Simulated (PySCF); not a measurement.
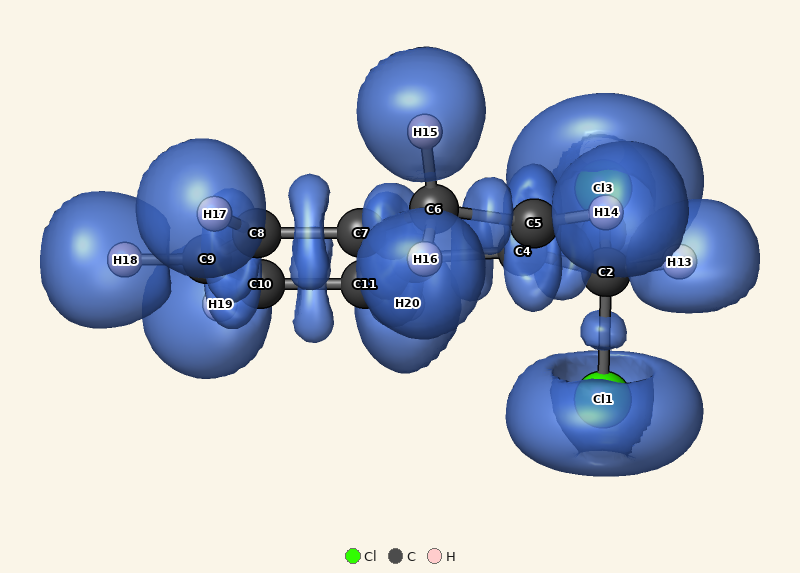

Figure 1: C₁₀H₈Cl₂. Isosurface of the electron localisation function at 0.8 (blue), seen from one side. Only the valence region is drawn (cores and ρ < 0.01 e/Å³ removed).

Geometry: PBE0-D3(BJ)/def2-SVP.

Level of theory: PBE0/pcSseg-1, SCF density, gas phase, non-relativistic (PySCF 2.14.0).

```yaml
atoms:
  - { symbol: Cl, position_ang: [-2.4062, -2.2045, -1.4950] }
  - { symbol: C, position_ang: [-2.4666, -1.3284, 0.0636] }
  - { symbol: Cl, position_ang: [-2.2163, -2.4674, 1.4199] }
  - { symbol: C, position_ang: [-1.4696, -0.2300, 0.0961] }
  - { symbol: C, position_ang: [-1.7723, 1.0803, 0.2259] }
  - { symbol: C, position_ang: [-0.5274, 1.9128, 0.2156] }
  - { symbol: C, position_ang: [0.5628, 0.8914, 0.0560] }
  - { symbol: C, position_ang: [1.9402, 1.0491, -0.0257] }
  - { symbol: C, position_ang: [2.7380, -0.0879, -0.1781] }
  - { symbol: C, position_ang: [2.1633, -1.3602, -0.2470] }
  - { symbol: C, position_ang: [0.7811, -1.5266, -0.1659] }
  - { symbol: C, position_ang: [-0.0142, -0.3908, -0.0142] }
  - { symbol: H, position_ang: [-3.4882, -0.9457, 0.1650] }
  - { symbol: H, position_ang: [-2.7787, 1.4905, 0.3264] }
  - { symbol: H, position_ang: [-0.4196, 2.4977, 1.1469] }
  - { symbol: H, position_ang: [-0.5349, 2.6491, -0.6084] }
  - { symbol: H, position_ang: [2.3957, 2.0413, 0.0272] }
  - { symbol: H, position_ang: [3.8234, 0.0181, -0.2443] }
  - { symbol: H, position_ang: [2.8055, -2.2360, -0.3661] }
  - { symbol: H, position_ang: [0.3306, -2.5187, -0.2199] }
```

**What do the ELF domains correspond to?**

At this value the surface marks out eleven regions between bonded C–C atoms (shared pairs), two regions between bonded C–Cl atoms (shared pairs), eight regions around hydrogen nuclei and two rings or bowls of non-bonding electrons around Cl.

Values along some short contacts:
C–C (1.35 Å): the ELF peaks at about 0.95 between the atoms, as expected for localised, covalent bonding. C–Cl (1.79 Å): the ELF peaks at about 0.90 between the atoms, as expected for a covalent bond.

Cost: the PBE0/pcSseg-1 NMR shielding run behind this (20 atoms in its input) took 86 s (wall time) on one thread of Arm Neoverse V2, with a peak memory of 1.3 GiB. The host was shared with other jobs, which can slow a run.
